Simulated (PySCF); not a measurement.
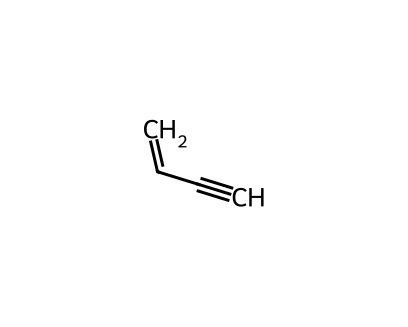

Structural formula above. Computed geometry: PBE0-D3(BJ)/def2-SVP optimisation. No frequency run is at hand to confirm it as a minimum.

What does the molecule look like in three dimensions?

Formula C4H4. SMILES: `C#CC=C`. It has no ring. Among its groups: alkene, alkyne. The point group is Cs. All atoms lie on one plane. Coordination: 2 C linear; 2 C trigonal planar.

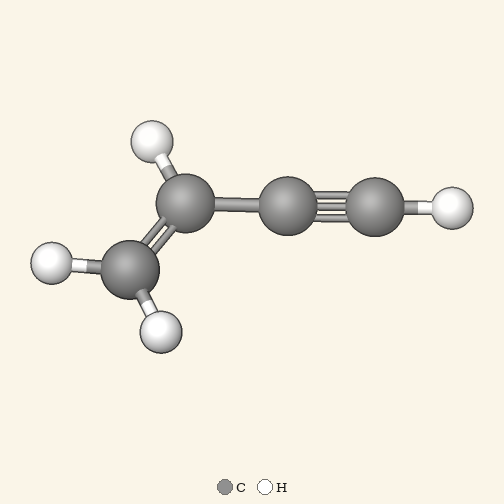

Timing: the PBE0-D3(BJ)/def2-SVP geometry optimisation behind this (8 atoms in its input) took 9.5 s (wall time) on one thread (processor not recorded).
